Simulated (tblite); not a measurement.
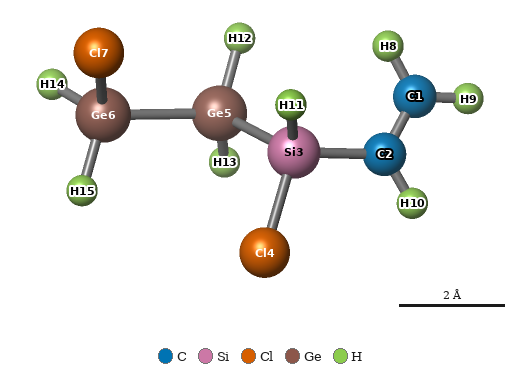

**Figure 1.** The starting structure (ball-and-stick view, seen at a tilt; atoms are numbered from 1 in the order of the input). Sticks mark near contacts.

## Geometry relaxation of C2H8Cl2Ge2Si

C2H8Cl2Ge2Si, computed with GFN2-xTB geometry optimisation, gas phase (tblite 0.8.0).

**The input**
```
{"job": {"xc": "GFN2-xTB", "basis": "xTB", "kind": "relax"}, "charge": 0, "multiplicity": 1}
C     -2.888400    -0.129100     0.746800
C     -2.323700    -0.529800    -0.391800
Si    -0.666800     0.124200    -0.901500
Cl    -0.115200    -0.731700    -2.734000
Ge     0.906500    -0.380800     0.708200
Ge     3.028200     0.431600    -0.039100
Cl     2.879000     2.553700    -0.458600
H     -2.410500     0.610000     1.394900
H     -3.857800    -0.530000     1.038800
H     -2.820200    -1.267300    -1.005900
H     -0.762700     1.585400    -1.064200
H      0.518300     0.302700     2.038200
H      0.969800    -1.913600     0.906400
H      4.097000     0.192400     1.066500
H      3.441800    -0.309700    -1.326600
```

The first line tells a small driver script what to run in tblite; the rest is the geometry in Å.

Launch command:
```bash
OMP_NUM_THREADS=1 python <driver script> task.json out
```

**What the program printed**
```
step      E/eV     max force
  0    -628.62124    1.174
  1    -628.68032    0.683
  2    -628.74430    0.719
  3    -628.76753    0.538
  4    -628.80525    0.664
  5    -628.82366    0.539
  6    -628.83575    0.338
  7    -628.84518    0.255
  8    -628.85334    0.245
  9    -628.86099    0.237
 10    -628.86660    0.193
 11    -628.87020    0.138
 12    -628.87258    0.141
 13    -628.87458    0.122
 14    -628.87646    0.122
 15    -628.87816    0.114
 16    -628.87971    0.116
 17    -628.88111    0.110
 18    -628.88233    0.100
 19    -628.88349    0.140
 20    -628.88469    0.136
 21    -628.88594    0.124
 22    -628.88722    0.113
 23    -628.88857    0.085
 24    -628.89014    0.116
 25    -628.89203    0.121
 26    -628.89404    0.112
 27    -628.89576    0.105
 28    -628.89720    0.086
 29    -628.89837    0.095
 30    -628.89919    0.082
 31    -628.89980    0.069
 32    -628.90037    0.073
 33    -628.90097    0.065
 34    -628.90166    0.082
 35    -628.90231    0.072
 36    -628.90281    0.053
 37    -628.90319    0.057
 38    -628.90353    0.050
 39    -628.90395    0.054
 40    -628.90445    0.071
 41    -628.90487    0.062
 42    -628.90510    0.033
 43    -628.90510    0.033
 44    -628.90518    0.026
 45    -628.90536    0.039
 46    -628.90543    0.035
 47    -628.90553    0.025
 48    -628.90561    0.021
 49    -628.90568    0.025
 50    -628.90578    0.027
 51    -628.90591    0.032
 52    -628.90605    0.033
 53    -628.90618    0.027
 54    -628.90627    0.027
 55    -628.90638    0.032
 56    -628.90653    0.045
 57    -628.90676    0.055
 58    -628.90703    0.045
 59    -628.90729    0.042
 60    -628.90753    0.040
 61    -628.90778    0.049
 62    -628.90808    0.059
 63    -628.90838    0.044
 64    -628.90863    0.052
 65    -628.90886    0.043
 66    -628.90915    0.050
 67    -628.90955    0.061
 68    -628.91001    0.055
 69    -628.91040    0.044
 70    -628.91066    0.035
 71    -628.91087    0.040
 72    -628.91109    0.041
 73    -628.91134    0.047
 74    -628.91162    0.041
 75    -628.91196    0.050
 76    -628.91244    0.057
 77    -628.91312    0.089
 78    -628.91391    0.094
 79    -628.91456    0.073
 80    -628.91488    0.076
 81    -628.91524    0.058
 82    -628.91559    0.051
 83    -628.91643    0.042
 84    -628.91676    0.046
 85    -628.91714    0.054
 86    -628.91738    0.050
 87    -628.91764    0.036
 88    -628.91782    0.031
 89    -628.91797    0.036
 90    -628.91811    0.032
 91    -628.91828    0.031
 92    -628.91848    0.032
 93    -628.91862    0.027
 94    -628.91874    0.026
 95    -628.91888    0.033
 96    -628.91912    0.047
 97    -628.91944    0.054
 98    -628.91982    0.046
 99    -628.92014    0.052
100    -628.92039    0.037
101    -628.92059    0.037
102    -628.92086    0.043
103    -628.92113    0.044
104    -628.92144    0.042
105    -628.92174    0.050
106    -628.92208    0.062
107    -628.92242    0.068
108    -628.92283    0.063
109    -628.92315    0.042
110    -628.92334    0.032
111    -628.92341    0.029
112    -628.92358    0.039
113    -628.92376    0.047
114    -628.92409    0.046
115    -628.92444    0.042
116    -628.92449    0.109
117    -628.92482    0.050
118    -628.92505    0.028
119    -628.92522    0.025
120    -628.92554    0.028
121    -628.92578    0.039
122    -628.92646    0.092
123    -628.92732    0.083
124    -628.92909    0.127
125    -628.92816    0.199
126    -628.93095    0.093
127    -628.93142    0.046
128    -628.93197    0.056
129    -628.93278    0.060
130    -628.93310    0.043
131    -628.93344    0.074
132    -628.93370    0.034
133    -628.93394    0.032
134    -628.93414    0.049
135    -628.93448    0.068
136    -628.93481    0.064
137    -628.93508    0.036
138    -628.93523    0.031
139    -628.93533    0.030
140    -628.93542    0.029
141    -628.93551    0.023
142    -628.93556    0.014
143    -628.93560    0.016
144    -628.93565    0.017
145    -628.93570    0.015
146    -628.93573    0.012
147    -628.93576    0.011
148    -628.93578    0.010
149    -628.93579    0.011
150    -628.93582    0.013
151    -628.93584    0.012
152    -628.93587    0.013
153    -628.93590    0.013
154    -628.93593    0.011
155    -628.93597    0.014
156    -628.93600    0.014
157    -628.93603    0.011
158    -628.93605    0.009
159    -628.93606    0.010
160    -628.93608    0.012
161    -628.93611    0.014
162    -628.93614    0.015
163    -628.93617    0.016
164    -628.93620    0.015
165    -628.93623    0.013
166    -628.93625    0.011
167    -628.93627    0.010
168    -628.93630    0.011
169    -628.93632    0.011
170    -628.93635    0.014
171    -628.93637    0.013
172    -628.93639    0.012
173    -628.93640    0.008
174    -628.93641    0.007
175    -628.93642    0.005
176    -628.93642    0.008
177    -628.93643    0.010
178    -628.93645    0.016
179    -628.93647    0.020
180    -628.93650    0.021
181    -628.93655    0.017
182    -628.93660    0.018
183    -628.93664    0.014
184    -628.93667    0.013
185    -628.93670    0.014
186    -628.93673    0.021
187    -628.93678    0.027
188    -628.93685    0.027
189    -628.93693    0.021
190    -628.93700    0.019
191    -628.93706    0.020
192    -628.93712    0.024
193    -628.93718    0.022
194    -628.93724    0.022
195    -628.93729    0.015
196    -628.93733    0.016
197    -628.93735    0.015
198    -628.93738    0.018
199    -628.93742    0.021
200    -628.93746    0.017
201    -628.93749    0.011
202    -628.93750    0.010
203    -628.93752    0.009
204    -628.93754    0.014
205    -628.93758    0.019
206    -628.93763    0.022
207    -628.93768    0.020
208    -628.93771    0.015
209    -628.93774    0.016
210    -628.93777    0.016
211    -628.93780    0.016
212    -628.93783    0.016
213    -628.93786    0.011
214    -628.93788    0.014
215    -628.93790    0.018
216    -628.93793    0.017
217    -628.93796    0.015
218    -628.93799    0.009
219    -628.93801    0.016
220    -628.93805    0.019
221    -628.93809    0.021
222    -628.93814    0.023
223    -628.93819    0.019
224    -628.93823    0.015
225    -628.93827    0.016
226    -628.93830    0.016
227    -628.93833    0.017
228    -628.93838    0.022
229    -628.93844    0.025
230    -628.93849    0.022
231    -628.93854    0.014
232    -628.93857    0.013
233    -628.93859    0.017
234    -628.93862    0.015
235    -628.93864    0.017
236    -628.93867    0.014
237    -628.93869    0.011
238    -628.93871    0.011
239    -628.93873    0.013
240    -628.93873    0.010
241    -628.93874    0.006
242    -628.93875    0.007
243    -628.93875    0.008
244    -628.93876    0.011
245    -628.93877    0.011
246    -628.93878    0.008
247    -628.93878    0.005
248    -628.93878    0.006
249    -628.93879    0.006
250    -628.93879    0.005
251    -628.93880    0.004
```

**Trajectory as extended XYZ (Å, eV, eV/Å), 12 frames, from step=0 to step=251**
```
15
Properties=species:S:1:pos:R:3:forces:R:3 step=0 energy=-628.62124
C    -2.8884   -0.1291    0.7468   -0.1390  -0.2190  -0.2920
C    -2.3237   -0.5298   -0.3918   -0.5150   0.0460   0.5550
Si   -0.6668    0.1242   -0.9015    0.2820   0.1470  -1.1300
Cl   -0.1152   -0.7317   -2.7340   -0.2020   0.3830   0.8240
Ge    0.9065   -0.3808    0.7082    0.1200  -0.1800   0.1650
Ge    3.0282    0.4316   -0.0391   -0.0540   0.2410   0.1950
Cl    2.8790    2.5537   -0.4586    0.1820  -0.7760   0.1240
H    -2.4105    0.6100    1.3949   -0.2890  -0.3650  -0.2530
H    -3.8578   -0.5300    1.0388    0.3110   0.2680   0.1460
H    -2.8202   -1.2673   -1.0059   -0.1020   0.0070   0.0210
H    -0.7627    1.5854   -1.0642    0.0260  -0.0990  -0.1450
H     0.5183    0.3027    2.0382    0.1240  -0.4280  -0.2480
H     0.9698   -1.9136    0.9064    0.0340   0.5050   0.2480
H     4.0970    0.1924    1.0665    0.0530   0.1910  -0.4380
H     3.4418   -0.3097   -1.3266    0.1700   0.2780   0.2280
15
Properties=species:S:1:pos:R:3:forces:R:3 step=22 energy=-628.88722
C    -2.9672   -0.1530    0.7470   -0.0330  -0.0300  -0.0020
C    -2.4148   -0.5156   -0.4012   -0.0220   0.0160   0.0190
Si   -0.7410    0.1468   -0.9476    0.0360   0.0300  -0.0210
Cl   -0.1611   -0.7178   -2.6754   -0.0100  -0.0560  -0.0080
Ge    0.9048   -0.3701    0.6618   -0.0150  -0.0190  -0.0080
Ge    3.0912    0.4023    0.0161   -0.0210  -0.0730  -0.0120
Cl    2.9681    2.4574   -0.4165    0.0250   0.0770  -0.0180
H    -2.4909    0.5713    1.3941   -0.0400  -0.1050  -0.0090
H    -3.9083   -0.5567    1.0885   -0.0010   0.0730   0.0000
H    -2.9291   -1.2283   -1.0347    0.0140  -0.0040   0.0420
H    -0.8115    1.5880   -1.1956    0.0000   0.0440   0.0170
H     0.5742    0.2023    2.0277    0.0300   0.0060  -0.0360
H     1.0086   -1.8442    0.9979    0.0130   0.0360  -0.0200
H     4.2619    0.2666    0.9811    0.0120  -0.0050   0.0530
H     3.6107   -0.2411   -1.2651    0.0100   0.0110   0.0020
15
Properties=species:S:1:pos:R:3:forces:R:3 step=45 energy=-628.90536
C    -3.0342   -0.1840    0.7676    0.0050   0.0020  -0.0020
C    -2.4637   -0.5006   -0.3849   -0.0300   0.0120   0.0220
Si   -0.7800    0.1398   -0.9372    0.0160   0.0020  -0.0030
Cl   -0.2727   -0.8281   -2.6364    0.0070  -0.0060  -0.0170
Ge    0.9437   -0.3349    0.6007   -0.0120   0.0070  -0.0180
Ge    3.1527    0.4214    0.0038   -0.0060   0.0150   0.0030
Cl    3.1168    2.4893   -0.4114    0.0060  -0.0090   0.0040
H    -2.5471    0.4669    1.4778    0.0030  -0.0120   0.0000
H    -4.0073   -0.5522    1.0557    0.0280  -0.0020  -0.0030
H    -2.9925   -1.1592   -1.0631   -0.0130  -0.0020   0.0020
H    -0.8417    1.5753   -1.2300   -0.0030  -0.0030  -0.0020
H     0.6599    0.2425    1.9728   -0.0040   0.0030   0.0010
H     1.0636   -1.8048    0.9379    0.0080   0.0010  -0.0020
H     4.2357    0.2498    1.0661    0.0040   0.0000   0.0090
H     3.7624   -0.2132   -1.2412   -0.0080  -0.0070   0.0080
15
Properties=species:S:1:pos:R:3:forces:R:3 step=68 energy=-628.91001
C    -2.9632   -0.2110    0.8011    0.0320  -0.0080   0.0000
C    -2.4730   -0.4896   -0.3967    0.0020  -0.0110  -0.0020
Si   -0.7977    0.1352   -0.9982   -0.0470  -0.0120  -0.0250
Cl   -0.2989   -0.8527   -2.6875   -0.0040  -0.0090   0.0120
Ge    0.9064   -0.2982    0.5688    0.0280  -0.0240   0.0260
Ge    3.1381    0.4441    0.0432   -0.0090   0.0420  -0.0190
Cl    3.1972    2.5062   -0.4078   -0.0120  -0.0510   0.0140
H    -2.4066    0.3867    1.5057    0.0020   0.0270   0.0380
H    -3.9262   -0.5614    1.1367   -0.0070  -0.0150  -0.0080
H    -3.0606   -1.1041   -1.0677   -0.0010   0.0180  -0.0260
H    -0.8726    1.5647   -1.3167    0.0040   0.0020  -0.0020
H     0.5560    0.2511    1.9390    0.0250   0.0070  -0.0190
H     1.0627   -1.7687    0.8999   -0.0280   0.0230  -0.0110
H     4.1870    0.2477    1.1340    0.0050   0.0000   0.0110
H     3.7471   -0.2418   -1.1755    0.0100   0.0100   0.0100
15
Properties=species:S:1:pos:R:3:forces:R:3 step=91 energy=-628.91828
C    -2.8499   -0.2794    0.8617   -0.0030   0.0060  -0.0200
C    -2.4928   -0.4347   -0.4037    0.0070   0.0030   0.0020
Si   -0.8357    0.1511   -1.0889   -0.0130  -0.0070   0.0120
Cl   -0.3849   -0.9576   -2.7137    0.0010  -0.0130  -0.0200
Ge    0.8678   -0.2516    0.4891   -0.0030   0.0010  -0.0220
Ge    3.1359    0.4436    0.0842    0.0070   0.0150  -0.0040
Cl    3.2266    2.5012   -0.3624   -0.0010   0.0030  -0.0090
H    -2.1989    0.2038    1.5756    0.0020  -0.0110   0.0000
H    -3.7990   -0.6189    1.2444   -0.0200  -0.0090   0.0080
H    -3.1778   -0.9311   -1.0815    0.0100   0.0290   0.0030
H    -0.9016    1.5558   -1.5049    0.0010  -0.0100   0.0130
H     0.5189    0.3326    1.8417   -0.0040   0.0190   0.0230
H     0.9500   -1.7183    0.8468    0.0120  -0.0190   0.0110
H     4.0881    0.2581    1.2624    0.0030  -0.0080   0.0090
H     3.8488   -0.2466   -1.0728    0.0010   0.0010  -0.0050
15
Properties=species:S:1:pos:R:3:forces:R:3 step=114 energy=-628.92409
C    -2.8213   -0.3596    0.8810    0.0110  -0.0230   0.0140
C    -2.5331   -0.3621   -0.4109    0.0000   0.0200   0.0060
Si   -0.8499    0.1080   -1.1206    0.0260  -0.0060  -0.0130
Cl   -0.4775   -1.0637   -2.7252   -0.0020   0.0180   0.0420
Ge    0.8728   -0.2466    0.4512   -0.0060   0.0160   0.0090
Ge    3.1470    0.4592    0.0900    0.0290   0.0000   0.0020
Cl    3.2477    2.5139   -0.3659   -0.0080  -0.0010  -0.0110
H    -2.0787   -0.0978    1.6219   -0.0180  -0.0070  -0.0070
H    -3.7968   -0.6224    1.2621    0.0310   0.0100  -0.0160
H    -3.3081   -0.6380   -1.1153   -0.0150  -0.0020  -0.0170
H    -0.8635    1.5038   -1.5713   -0.0070  -0.0050  -0.0120
H     0.5217    0.4377    1.7588   -0.0100  -0.0040   0.0130
H     0.9671   -1.6820    0.9202   -0.0070  -0.0140   0.0000
H     4.0357    0.2903    1.3225   -0.0040  -0.0040  -0.0140
H     3.9325   -0.2327   -1.0206   -0.0190   0.0020   0.0030
15
Properties=species:S:1:pos:R:3:forces:R:3 step=136 energy=-628.93481
C    -2.8034   -0.5039    0.8454   -0.0130   0.0130   0.0610
C    -2.5459   -0.2001   -0.4157    0.0120  -0.0280  -0.0270
Si   -0.8183    0.1157   -1.1015    0.0190   0.0000   0.0010
Cl   -0.4443   -1.2270   -2.5656    0.0000   0.0130   0.0060
Ge    0.8538   -0.1968    0.5318    0.0040   0.0290   0.0060
Ge    3.1254    0.4793    0.0877    0.0070   0.0090   0.0070
Cl    3.2089    2.5114   -0.4689   -0.0060  -0.0040  -0.0080
H    -2.0159   -0.5853    1.5828    0.0120   0.0060  -0.0320
H    -3.8035   -0.6788    1.2097   -0.0140  -0.0180  -0.0030
H    -3.3714   -0.1388   -1.1152    0.0030   0.0110   0.0090
H    -0.7707    1.4570   -1.6901    0.0170   0.0070  -0.0080
H     0.5016    0.5064    1.8308    0.0010  -0.0100  -0.0160
H     0.9465   -1.6295    1.0090   -0.0030  -0.0170   0.0120
H     4.0876    0.3638    1.2708   -0.0290  -0.0100  -0.0110
H     3.8451   -0.2652   -1.0330   -0.0100  -0.0010   0.0020
15
Properties=species:S:1:pos:R:3:forces:R:3 step=159 energy=-628.93606
C    -2.7911   -0.5184    0.8385   -0.0010   0.0000   0.0010
C    -2.5398   -0.1878   -0.4176    0.0030   0.0020  -0.0070
Si   -0.8090    0.1262   -1.0977   -0.0040   0.0020   0.0030
Cl   -0.4316   -1.2225   -2.5541    0.0050   0.0010  -0.0040
Ge    0.8437   -0.1916    0.5515   -0.0010   0.0030  -0.0040
Ge    3.1071    0.4778    0.0841    0.0060   0.0010  -0.0080
Cl    3.1904    2.5026   -0.4967   -0.0040   0.0010  -0.0030
H    -1.9940   -0.6210    1.5622    0.0020  -0.0030   0.0080
H    -3.7885   -0.7019    1.2061   -0.0050  -0.0020   0.0010
H    -3.3685   -0.1004   -1.1100    0.0040  -0.0010   0.0020
H    -0.7401    1.4631   -1.6944    0.0000   0.0020   0.0030
H     0.4989    0.5185    1.8468   -0.0080  -0.0020  -0.0040
H     0.9339   -1.6237    1.0339   -0.0030   0.0010   0.0050
H     4.0721    0.3667    1.2616    0.0050  -0.0020   0.0030
H     3.8121   -0.2795   -1.0360    0.0010  -0.0040   0.0030
15
Properties=species:S:1:pos:R:3:forces:R:3 step=182 energy=-628.93660
C    -2.7877   -0.5266    0.8370    0.0050  -0.0040  -0.0050
C    -2.5320   -0.1991   -0.4193   -0.0100  -0.0100   0.0020
Si   -0.8029    0.1383   -1.0914   -0.0100   0.0120  -0.0030
Cl   -0.4065   -1.1657   -2.5826    0.0010  -0.0080   0.0050
Ge    0.8399   -0.1897    0.5636    0.0120  -0.0130  -0.0020
Ge    3.1056    0.4616    0.0813    0.0000   0.0020  -0.0060
Cl    3.1729    2.4762   -0.5374    0.0070   0.0000  -0.0020
H    -1.9941   -0.6176    1.5666   -0.0050   0.0000  -0.0010
H    -3.7856   -0.7204    1.1989    0.0060   0.0020  -0.0020
H    -3.3575   -0.1249   -1.1169   -0.0030   0.0000   0.0010
H    -0.7474    1.4886   -1.6588    0.0040   0.0080   0.0060
H     0.4921    0.5422    1.8449    0.0000   0.0040   0.0050
H     0.9156   -1.6152    1.0694   -0.0050   0.0060  -0.0030
H     4.0799    0.3745    1.2540    0.0000   0.0000  -0.0030
H     3.8034   -0.3142   -1.0311   -0.0010   0.0010   0.0090
15
Properties=species:S:1:pos:R:3:forces:R:3 step=205 energy=-628.93758
C    -2.7969   -0.5522    0.8271   -0.0010   0.0070  -0.0010
C    -2.5311   -0.2375   -0.4304    0.0010   0.0000   0.0030
Si   -0.8081    0.1950   -1.0621    0.0100  -0.0050  -0.0010
Cl   -0.3412   -1.0330   -2.5976   -0.0090   0.0050   0.0010
Ge    0.8331   -0.1587    0.5893   -0.0010   0.0180  -0.0060
Ge    3.1069    0.4322    0.0681   -0.0050   0.0090  -0.0130
Cl    3.2089    2.4112   -0.6550    0.0020  -0.0090   0.0040
H    -2.0165   -0.5762    1.5755    0.0010  -0.0080   0.0090
H    -3.7895   -0.7967    1.1717    0.0020  -0.0040  -0.0030
H    -3.3416   -0.2285   -1.1485   -0.0070   0.0000  -0.0060
H    -0.7880    1.5725   -1.5623   -0.0040   0.0020  -0.0050
H     0.5132    0.5856    1.8716    0.0020   0.0010  -0.0020
H     0.8774   -1.5824    1.0985    0.0010  -0.0140   0.0070
H     4.0855    0.3890    1.2385    0.0080  -0.0020   0.0040
H     3.7835   -0.4122   -1.0063    0.0010   0.0000   0.0100
15
Properties=species:S:1:pos:R:3:forces:R:3 step=228 energy=-628.93838
C    -2.7935   -0.6012    0.8195    0.0030  -0.0080  -0.0100
C    -2.5294   -0.2515   -0.4292   -0.0050   0.0110   0.0040
Si   -0.8178    0.2409   -1.0490   -0.0200   0.0070   0.0060
Cl   -0.3435   -0.9365   -2.6195    0.0130  -0.0090  -0.0100
Ge    0.8280   -0.1131    0.5969    0.0030  -0.0090  -0.0020
Ge    3.1164    0.4103    0.0653    0.0080   0.0060  -0.0070
Cl    3.2685    2.3494   -0.7506   -0.0010  -0.0110   0.0040
H    -2.0188   -0.6225    1.5741    0.0040   0.0040  -0.0060
H    -3.7807   -0.8844    1.1499   -0.0010   0.0030   0.0010
H    -3.3362   -0.2493   -1.1525    0.0000  -0.0030   0.0110
H    -0.8309    1.6306   -1.5156   -0.0030   0.0000   0.0020
H     0.5239    0.6616    1.8647   -0.0020   0.0030   0.0010
H     0.8403   -1.5285    1.1355    0.0050   0.0040   0.0000
H     4.0841    0.4037    1.2467   -0.0010  -0.0030  -0.0010
H     3.7852   -0.5016   -0.9582   -0.0040   0.0040   0.0080
15
Properties=species:S:1:pos:R:3:forces:R:3 step=251 energy=-628.93880
C    -2.7799   -0.6345    0.8147   -0.0010   0.0020   0.0020
C    -2.5342   -0.2520   -0.4279    0.0000   0.0000   0.0010
Si   -0.8305    0.2624   -1.0515    0.0010   0.0010   0.0010
Cl   -0.3359   -0.8973   -2.6298    0.0010  -0.0010  -0.0020
Ge    0.8202   -0.0848    0.5929    0.0000   0.0000  -0.0020
Ge    3.1187    0.4009    0.0679   -0.0020  -0.0030   0.0000
Cl    3.3095    2.3158   -0.7924    0.0000   0.0010   0.0000
H    -1.9943   -0.6688    1.5577    0.0010  -0.0010  -0.0010
H    -3.7613   -0.9288    1.1523   -0.0010  -0.0010   0.0000
H    -3.3507   -0.2358   -1.1397    0.0010  -0.0010   0.0000
H    -0.8645    1.6554   -1.5064    0.0010   0.0010  -0.0010
H     0.5195    0.7085    1.8504    0.0000   0.0010   0.0010
H     0.8221   -1.4927    1.1516    0.0000   0.0020  -0.0010
H     4.0718    0.4070    1.2608    0.0010   0.0000   0.0020
H     3.7852   -0.5472   -0.9227   -0.0010   0.0010  -0.0010
```

**Key numbers**

```json
{"quantity": "outcome", "value": "converged"}
{"quantity": "total energy", "value": "−628.9388 eV"}
{"quantity": "hardware", "value": "1 CPU thread, shared host"}
{"quantity": "wall time", "value": "2.1 s"}
{"quantity": "peak memory", "value": "0.2 GiB"}
```

Hardware used: one thread of Arm Neoverse V2. The machine was shared with other jobs.
